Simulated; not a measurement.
# Gate voltage at the highest density: graphene 3 layers, ABC

A layer charged from one gate needs a voltage that grows with the carrier density; the slope is e over the total capacitance.

**Method.** Plane waves with PAW datasets (the program's set soft_2), PBE-D3(BJ); isolated slab, charged sheet 4.5 Å from the outer atoms behind model barriers, atoms held, Fermi-Dirac smearing of 0.02585 eV. The voltage is that of the gate against the layer's Fermi level, from the uncharged case, which has no gap over 0.05 eV.

```
  run  added electrons (10¹³ per cm²)  gate voltage (V)
run 1                           −1.00             −0.82
run 2                           −2.00             −1.58
run 3                           −4.00             −3.01
run 4                           −7.00             −5.08
run 5                          −11.00                 ?
```

**Question.** What value belongs in the row marked “?”, and how far can the other rows tell?

A least-squares line through the 4 rows shown has slope 0.7079 and intercept −0.1449; no row lies more than 0.03 V off it. The capacitance is 1.602/0.7079 = 2.26 µF/cm², against 1.97 µF/cm² for plates 4.5 Å apart in vacuum; it is the larger, as where the added charge has its centre outside the outer atoms (not examined here). The line misses the origin, so the series is curved at low densities. At −11.00 it gives 0.7079 × (−11.00) + (−0.1449) = −7.93 V, beyond the rows fitted. Rounding and scatter of the rows alone allow about ±0.084 V there.

The run itself gives −7.81 V: a miss of +0.12 V, or 1.5 % of the value. The capacitance rises a little towards the highest density, as where a small density of states, a quantum capacitance in series, grows with doping.

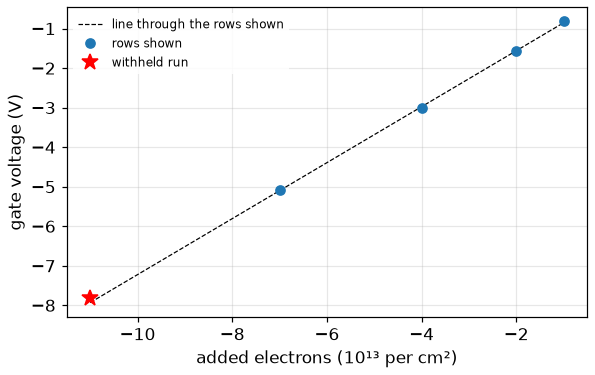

The fit and the withheld run.

**Limits.** The gates are model sheets, not atoms, and low densities sample few k-points.

Wall times in the study that this comes from, which may hold more runs than are used here (PBE-D3(BJ), C, 6 atoms, cutoff 420 eV), all on 8 threads of Arm Neoverse V1, shared host:

| run | charge | k-mesh | wall time |
| --- | --- | --- | --- |
| cell relaxation | 0 | 18×18×1 | 7.8 s |
| SCF, bands and DOS | 0 | 114×114×1 | 2 min |
| SCF | +0.005263 | 114×114×1 | 2.5 min |
| SCF | +0.010527 | 114×114×1 | 2.2 min |
| SCF | +0.021054 | 114×114×1 | 2.2 min |
| SCF | +0.036844 | 114×114×1 | 2.3 min |
| SCF | +0.057897 | 114×114×1 | 2.5 min |
| SCF, bands and DOS | -0.010527 | 114×114×1 | 2.4 min |
| SCF, bands and DOS | -0.03158 | 114×114×1 | 2.3 min |

[Logs are printed without paths, hosts, clocks, repeated set-up lines and the standing remarks that a program may print on its own settings, such as how far it seeks lower states.]
